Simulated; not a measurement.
# Electron bands of 2H-MoSSe bilayer, 2H (AA')

2H-MoSSe bilayer, 2H (AA'), with a = 3.214 Å in the plane. The plot shows bands computed with PBE (a plane-wave cutoff of 420 eV and 18 × 18 × 1 k-points). Zero is the top of the valence band.

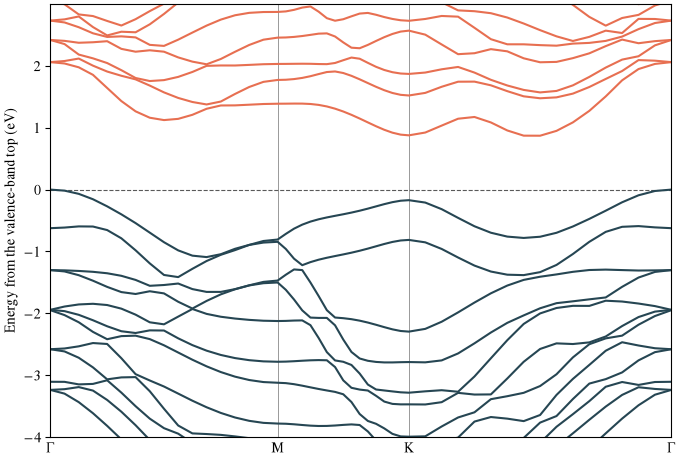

**Where on the path is the highest filled state?** At Γ.

**Where is the bottom of the conduction band?** Between K and Γ (about 50 % of the way from K). Another minimum, at K, lies only 6 meV higher.

**Is the gap on this path direct, and how large is it?** Indirect, 0.87 eV; the smallest vertical gap is 1.05 eV.

PBE as a rule gives too small a gap, so the measured one is probably larger. Spin–orbit coupling isn't included.

The run (SCF, bands and DOS, PBE-D3(BJ), MoSeS, 6 atoms, k-mesh 18×18×1, cutoff 420 eV) took 38 s on 4 threads of Intel Xeon at 2.50GHz (Skylake/Cascade Lake), shared host.
